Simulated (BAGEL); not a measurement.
# CH7BSi (SMILES CB[SiH3]) at HF/STO-3G (density fitting with qzvpp-jkfit)

Aim: the vertical singlet–triplet gap of CH7BSi at HF/STO-3G (density fitting with qzvpp-jkfit), from 2 runs. 

Program for the calculation: BAGEL 1.2.2.

## 1. Starting point

CH7BSi: 10 atoms, total charge 0, spin state singlet. As SMILES, `CB[SiH3]`. The coordinates come from a PBE0-D4/def2-TZVP relaxation.

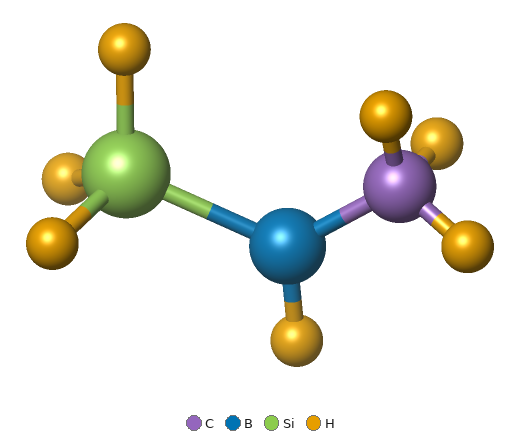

The structure, seen from a chosen angle (carbon purple, boron blue, silicon green, hydrogen amber).

## 2. The energy at HF/STO-3G (density fitting with qzvpp-jkfit)

Contents of job.json:

```json
{ "bagel" : [

{
  "title" : "molecule",
  "basis" : "sto-3g",
  "df_basis" : "qzvpp-jkfit",
  "angstrom" : true,
  "geometry" : [
    { "atom" : "C", "xyz" : [      -1.087900,       0.975000,      -0.576900 ] },
    { "atom" : "B", "xyz" : [       0.112000,       0.000300,      -0.689900 ] },
    { "atom" : "Si", "xyz" : [       1.014100,      -0.883100,       0.884800 ] },
    { "atom" : "H", "xyz" : [      -1.958400,       0.307500,      -0.716200 ] },
    { "atom" : "H", "xyz" : [      -1.157900,       1.712200,      -1.380000 ] },
    { "atom" : "H", "xyz" : [      -1.228600,       1.454100,       0.393400 ] },
    { "atom" : "H", "xyz" : [       0.516800,      -0.288200,      -1.783700 ] },
    { "atom" : "H", "xyz" : [       1.154200,      -2.354100,       0.685500 ] },
    { "atom" : "H", "xyz" : [       0.324900,      -0.654200,       2.186700 ] },
    { "atom" : "H", "xyz" : [       2.393700,      -0.320800,       0.999300 ] }
  ]
},

{ "title" : "hf" },

{ "title" : "print", "file" : "orbitals.molden", "orbitals" : true }

]}
```

Command:

```sh
$ BAGEL_NUM_THREADS=1 BAGEL job.json > job.out
```

Output:

```text
* using 1 threads per process

  ===============================================================
  ===============================================================

  *** Geometry ***

  { "atom" : "C", "xyz" : [     -2.055833,      1.842483,     -1.090183 ] },
  { "atom" : "B", "xyz" : [      0.211649,      0.000567,     -1.303722 ] },
  { "atom" : "Si", "xyz" : [      1.916371,     -1.668817,      1.672030 ] },
  { "atom" : "H", "xyz" : [     -3.700840,      0.581091,     -1.353422 ] },
  { "atom" : "H", "xyz" : [     -2.188114,      3.235589,     -2.607822 ] },
  { "atom" : "H", "xyz" : [     -2.321718,      2.747851,      0.743418 ] },
  { "atom" : "H", "xyz" : [      0.976610,     -0.544619,     -3.370704 ] },
  { "atom" : "H", "xyz" : [      2.181122,     -4.448604,      1.295407 ] },
  { "atom" : "H", "xyz" : [      0.613972,     -1.236259,      4.132264 ] },
  { "atom" : "H", "xyz" : [      4.523437,     -0.606224,      1.888403 ] },

  Number of auxiliary basis functions:      404

  Since a DF basis is specified, we compute 2- and 3-index integrals:
    o Being stored without compression. Storage requirement is 0.002 GB

  Number of basis functions:       26
  Number of electrons      :       32

    * METHOD: MOLECULE                             0.11

  *** RHF ***

  === Nuclear Repulsion ===
    91.0613288949

      * DIIS with orbital gradients will be used.

  === RHF iteration (sto-3g) ===
      0       -351.40539079          0.00920146           0.01
      1       -351.43543397          0.00230787           0.01
      2       -351.43742995          0.00032398           0.01
      3       -351.43746817          0.00003825           0.01
      4       -351.43746858          0.00000883           0.01
      5       -351.43746860          0.00000222           0.01
      6       -351.43746860          0.00000084           0.01
      7       -351.43746860          0.00000022           0.01
      8       -351.43746860          0.00000005           0.01
      9       -351.43746860          0.00000001           0.01
    * SCF iteration converged.

    * Permanent dipole moment:
           (    0.223620,    -0.093113,     0.095639) a.u.

    * METHOD: HF                                   0.15

    * METHOD: PRINT                                0.00

  ===============================================================
```

Wall time 0.42 s (1 thread of Arm Neoverse V1, shared host).

## 3. The triplet, same level

Contents of input.json:

```json
{ "bagel" : [

{
  "title" : "molecule",
  "basis" : "sto-3g",
  "df_basis" : "qzvpp-jkfit",
  "angstrom" : "true",
  "geometry" : [
    { "atom" : "C", "xyz" : [   -1.087900,    0.975000,   -0.576900 ] },
    { "atom" : "B", "xyz" : [    0.112000,    0.000300,   -0.689900 ] },
    { "atom" : "Si", "xyz" : [    1.014100,   -0.883100,    0.884800 ] },
    { "atom" : "H", "xyz" : [   -1.958400,    0.307500,   -0.716200 ] },
    { "atom" : "H", "xyz" : [   -1.157900,    1.712200,   -1.380000 ] },
    { "atom" : "H", "xyz" : [   -1.228600,    1.454100,    0.393400 ] },
    { "atom" : "H", "xyz" : [    0.516800,   -0.288200,   -1.783700 ] },
    { "atom" : "H", "xyz" : [    1.154200,   -2.354100,    0.685500 ] },
    { "atom" : "H", "xyz" : [    0.324900,   -0.654200,    2.186700 ] },
    { "atom" : "H", "xyz" : [    2.393700,   -0.320800,    0.999300 ] }
  ]
},
{ "title" : "uhf", "nopen" : 2 },
{ "title" : "print", "file" : "orbitals.molden", "orbitals" : "true" }

]}
```

Command:

```sh
$ BAGEL_NUM_THREADS=1 BAGEL input.json > input.out
```

Output:

```text
* using 1 threads per process

  ===============================================================
  ===============================================================

  *** Geometry ***

  { "atom" : "C", "xyz" : [     -2.055833,      1.842483,     -1.090183 ] },
  { "atom" : "B", "xyz" : [      0.211649,      0.000567,     -1.303722 ] },
  { "atom" : "Si", "xyz" : [      1.916371,     -1.668817,      1.672030 ] },
  { "atom" : "H", "xyz" : [     -3.700840,      0.581091,     -1.353422 ] },
  { "atom" : "H", "xyz" : [     -2.188114,      3.235589,     -2.607822 ] },
  { "atom" : "H", "xyz" : [     -2.321718,      2.747851,      0.743418 ] },
  { "atom" : "H", "xyz" : [      0.976610,     -0.544619,     -3.370704 ] },
  { "atom" : "H", "xyz" : [      2.181122,     -4.448604,      1.295407 ] },
  { "atom" : "H", "xyz" : [      0.613972,     -1.236259,      4.132264 ] },
  { "atom" : "H", "xyz" : [      4.523437,     -0.606224,      1.888403 ] },

  Number of auxiliary basis functions:      404

  Since a DF basis is specified, we compute 2- and 3-index integrals:
    o Being stored without compression. Storage requirement is 0.002 GB

  Number of basis functions:       26
  Number of electrons      :       32

    * METHOD: MOLECULE                             0.11

  *** Open-shell HF ***

  === Nuclear Repulsion ===
    91.0613288949

      * DIIS with orbital gradients will be used.

  === UHF iteration (sto-3g) ===
      0       -351.20238807          0.02071458           0.02
      1       -351.24479407          0.00598437           0.02
      2       -351.24925807          0.00251711           0.02
      3       -351.25049175          0.00090955           0.02
      4       -351.25076400          0.00040277           0.02
      5       -351.25083552          0.00016848           0.02
      6       -351.25084908          0.00009511           0.02
      7       -351.25085393          0.00005718           0.02
      8       -351.25085610          0.00001183           0.02
      9       -351.25085615          0.00000365           0.02
     10       -351.25085616          0.00000117           0.02
     11       -351.25085617          0.00000068           0.02
     12       -351.25085617          0.00000027           0.02
     13       -351.25085617          0.00000017           0.02
     14       -351.25085617          0.00000011           0.02
     15       -351.25085617          0.00000003           0.02
     16       -351.25085617          0.00000001           0.02
    * SCF iteration converged.

    * S^2 (UHF) is 2.0087

    * Permanent dipole moment:
           (   -0.452619,     0.520471,    -0.897344) a.u.

    * METHOD: UHF                                  0.33

    * METHOD: PRINT                                0.00

  ===============================================================
```

Run time: 0.6 s. Hardware: 1 thread of Arm Neoverse V1, shared host.

## 4. What came out

Level: HF/STO-3G (density fitting with qzvpp-jkfit).

| quantity | value |
| --- | --- |
| singlet: total energy | -351.43747 Eh |
| singlet: dipole moment | 0.66 D |
| singlet: HOMO energy | -9.07 eV |
| singlet: LUMO energy | 6.68 eV |
| singlet: HOMO–LUMO gap | 15.75 eV |
| triplet: total energy | -351.25086 Eh |
| triplet: dipole moment | 2.88 D |
| triplet: ⟨S²⟩ | 2.009 |
| vertical energy of the triplet above the singlet | 5.078 eV |

What this shows: At this shape the triplet lies 5.08 eV (117 kcal/mol) above the singlet. In a minimal basis such a difference can be off by several eV, whatever the method.
